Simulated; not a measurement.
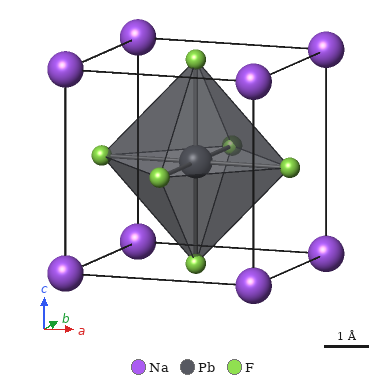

Polyhedral drawing of the structure, looking slightly off an axis. The wireframe shows the conventional unit cell.

NaPbF$_{3}$, space group P4/mmm (No. 123), a = 4.672 Å, b = 4.672 Å, c = 4.799 Å, α = 90.00°, β = 90.00°, γ = 90.00°. The cell started as a structure type filled with these elements by a generator (whether the compound takes this form wasn't checked). The cell was then strained or its atoms displaced on purpose. A calculation with the program used it as input.

This one geometry was computed with an electronic-structure code (DFT, plane waves, PAW) at three levels of theory: PBE, r2SCAN and HSE06. It was relaxed with r2SCAN and then strained.

How does the band gap change with the level of theory?

Answer. PBE: a gap of 1.63 eV, indirect; r2SCAN: a gap of 2.12 eV, indirect; HSE06: a gap of 2.60 eV, indirect.

Collect the results in a table.

Answer.
| level | cutoff (eV) | k-mesh of the run's cell | gap (eV) | pressure (GPa) |
| --- | --- | --- | --- | --- |
| PBE | 420 | 6×6×6 | 1.63 | 3.1 |
| r2SCAN | 500 | 6×6×6 | 2.12 | 1.7 |
| HSE06 | 420 | 4×4×4 | 2.60 | 2.2 |

Gaps are taken on the k-mesh, the band path or extra points of each run.

Wall-clock times with 5 atoms in the input: PBE single point, 8.1 s; r2SCAN single point, 18 s; HSE06 single point, 2.6 min. They ran on 2 threads (processor not recorded). The times give a sense of scale, and aren't a controlled comparison. The program was a development build.
